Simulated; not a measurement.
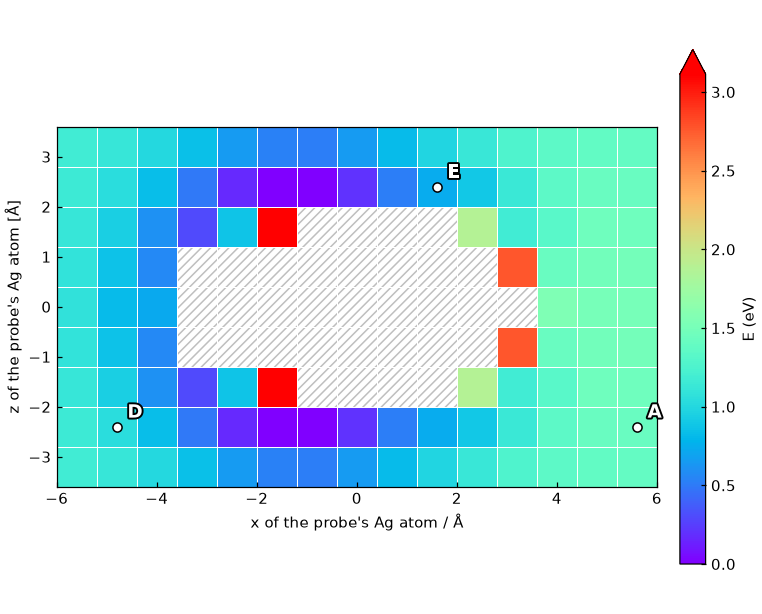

C₂H₃BF₂O (SMILES C=C(F)B(O)F) with the probe Ag+. The probe is moved over the plane through the molecule's long axis and the normal of its main plane. First axis: x of the probe's Ag atom. Second axis: z of the probe's Ag atom. Nothing is relaxed (molecule and probe rigid). The grid has 15 × 9 points; 99 points were computed and 3 follow by symmetry. At 33 points there is no value (left out of the scan, as a rule where atoms come close). Points are written as (first, second). All energies are given in eV relative to the lowest grid point. Energies and slopes of some neighbouring points disagree (a jump in structure or state, or too coarse a mesh). Level of theory: RKS CAM-B3LYP-D4/def2-SVP.

Drawn: one coloured cell a grid point, one colour for all values above the top of the scale, hatched blanks where no value was computed, lettered points.

Rank the lettered points by energy, lowest first.

E (0.73 eV), D (1.04 eV), A (1.42 eV).

Timing: the run behind this (10 atoms in its input) took 19 min of wall time on one thread of Arm Neoverse V2. The command was `dft run input.yaml --threads 1 --pin off --max-ram 2560MiB --backend cpu --events-out ev --progress --plain --runs-dir out`. The host was shared with other jobs. The program was a development build.
